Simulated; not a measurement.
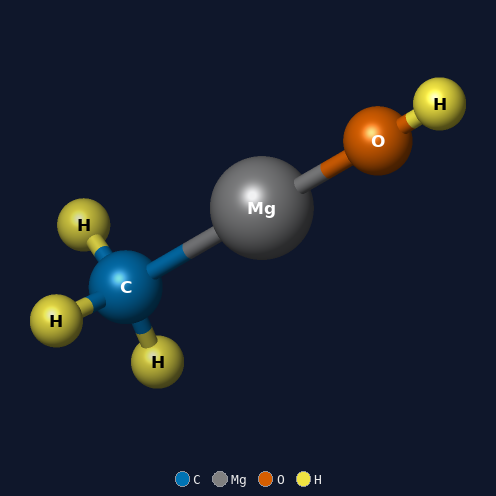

The structure as it stands in the input.

Input file:

```yaml
crystal:
  periodic: [false, false, false]
  atoms:
    - {symbol: C, position_ang: [-1.108909, 0.683633, -0.332942]}
    - {symbol: Mg, position_ang: [0.601306, -0.377118, 0.165441]}
    - {symbol: O, position_ang: [2.057084, -1.279543, 0.586870]}
    - {symbol: H, position_ang: [-1.916457, 0.018295, -0.652860]}
    - {symbol: H, position_ang: [-0.923011, 1.385667, -1.151308]}
    - {symbol: H, position_ang: [-1.483645, 1.264927, 0.514904]}
    - {symbol: H, position_ang: [2.834833, -1.763860, 0.824195]}
basis:
  gaussian: {orbitals: def2-SVP}
magnetization: {spin_polarized: true, initial_magnetization: 0}
hamiltonian: {xc: {name: PBE}, dispersion: d3bj}
md: {timestep: 0.5 fs, n_steps: 20, ensemble: nve, temperature: 300, initial_velocities: maxwell_boltzmann, seed: 683}
```

Command:

```sh
dft run in.yaml --threads 4 --pin off --events-out ev --progress --plain --max-ram 10444MiB
```

What the program printed (its end):

```
mean field -8583.00164401 eV, -315.4194926501 hartree, gradient 2.0e-5 eV, S^2 0.000000; 0 other end points of the search recorded, 0 dependent functions left out
the calculation of the forces begins
reference -8583.00168669 eV, -315.4194942182 hartree; 15, 15 occupied and 51, 51 virtual orbitals, 712 factors
md step    19: t =     9.50 fs  T =   230.6 K  F+E_penalty+E_count = -8583.08485148 eV  E_kin = 0.149046 eV  conserved = -8582.93580596 eV  (28 SCF iters)
these checks for a lower state are left out or cut short: starts, cluster_reference, orbital_swaps, neighbouring_geometries, increment
712 factors; their error is unknown
mean field -8583.00595133 eV, -315.4196509412 hartree, gradient 2.0e-5 eV, S^2 0.000000; 0 other end points of the search recorded, 0 dependent functions left out
the calculation of the forces begins
reference -8583.00599403 eV, -315.4196525101 hartree; 15, 15 occupied and 51, 51 virtual orbitals, 712 factors
712 factors; their error is unknown
mean field -8583.00595133 eV, -315.4196509412 hartree, gradient 2.0e-5 eV, S^2 0.000000; 1 other end points of the search recorded, 0 dependent functions left out
the calculation of the forces begins
reference -8583.00599403 eV, -315.4196525101 hartree; 15, 15 occupied and 51, 51 virtual orbitals, 712 factors
md step    20: t =    10.00 fs  T =   236.9 K  F+E_penalty+E_count = -8583.08913192 eV  E_kin = 0.153123 eV  conserved = -8582.93600922 eV  (26 SCF iters)
Total energy: -8583.08917462 eV, -315.4227093404 hartree
Atom 0 at    -1.106562     0.722732    -0.321244 Å, force     0.842578    -0.328289    -0.754738 eV/Å
Atom 1 at     0.561002    -0.426188     0.163165 Å, force     0.423978    -0.165508     0.264234 eV/Å
Atom 2 at     2.102622    -1.253011     0.603548 Å, force    -0.688189     0.331420    -0.103708 eV/Å
Atom 3 at    -1.931481     0.143836    -0.729993 Å, force    -0.577336    -0.509495    -0.231021 eV/Å
Atom 4 at    -0.767549     1.368256    -1.154197 Å, force     0.044893     0.184042    -0.172487 eV/Å
Atom 5 at    -1.516640     1.383282     0.419875 Å, force    -0.340910     0.660862     1.004298 eV/Å
Atom 6 at     2.948462    -1.694168     0.650024 Å, force     0.294987    -0.173032    -0.006578 eV/Å
Dipole moment:     0.006495    -0.057008    -0.097007 e Å
```

Self-consistency was reached.

Time and hardware: the calculation behind this (7 atoms in its input) needed 13 s of wall time on 4 threads of Arm Neoverse V2. The host was shared, and the program was a development build.
